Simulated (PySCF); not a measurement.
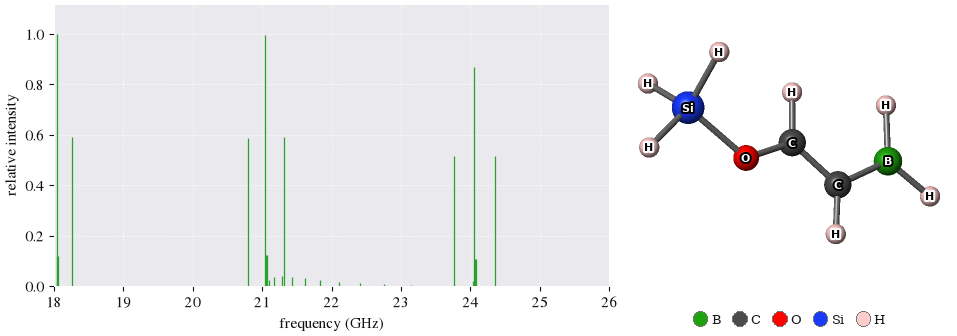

C₂H₇BOSi, SMILES B/C=C/O[SiH3]. Simulated rotational absorption lines between 18 and 26 GHz at 2 K: rigid rotor with the equilibrium constants and dipole of one optimised conformer (PBE0-D3(BJ)/def2-SVP, PySCF 2.14.0), commonest isotopes; no centrifugal distortion, hyperfine structure, internal rotation or nuclear-spin weights; lines within 1 MHz of each other are summed.

Question: What are the rotational constants, and what kind of rotor is it?

Answer: Rotational constants A, B, C = 22.56, 1.541, 1.467 GHz; Ray's κ = −0.99, a near-prolate asymmetric top.

Question: Which dipole components drive the lines?

Answer:
|μa|, |μb|, |μc| = 3.24, 0.52, 0.00 D; a-type lines carry 96 % of the intensity in this range.

Caveats: coarse grid, loose stop and no frequency check, small forces are noise and the end may be a saddle.

Run time: the PBE0-D3(BJ)/def2-SVP geometry optimisation behind this (12 atoms in its input) needed 34 s of wall time on one thread of Arm Neoverse V1, with a peak memory of 0.44 GiB. The host was shared with other jobs, which can slow a run.
